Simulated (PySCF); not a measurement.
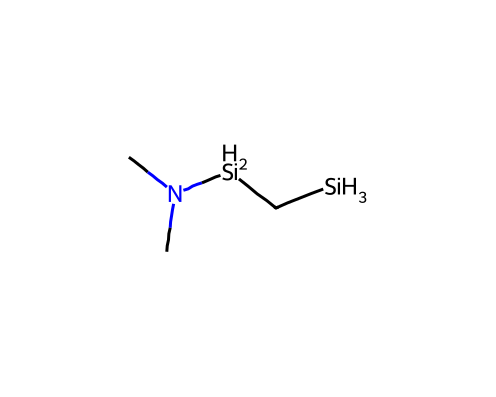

The drawing above gives the connectivity. The geometry was computed by an optimisation with PBE0-D3(BJ)/def2-SVP. No frequency run is at hand to confirm it as a minimum.

What does the molecule look like in three dimensions?

It has 19 atoms: 3 carbon, 13 hydrogen, 1 nitrogen and 2 silicon (C₃H₁₃NSi₂). SMILES: `CN(C)[SiH2]C[SiH3]`. It has no ring. Among its groups: Si–H bond, Si–N bond. This geometry has C1 symmetry. Coordination, clear cases only: 3 C tetrahedral; 2 Si tetrahedral.

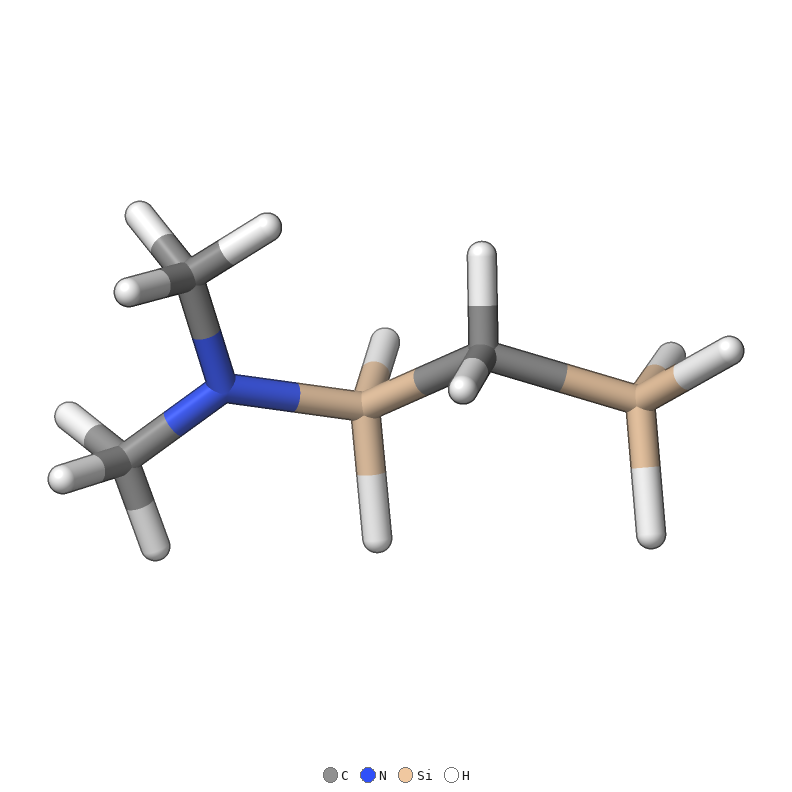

Timing: the PBE0-D3(BJ)/def2-SVP geometry optimisation behind this (19 atoms in its input) took 1.8 min on one thread (processor not recorded).
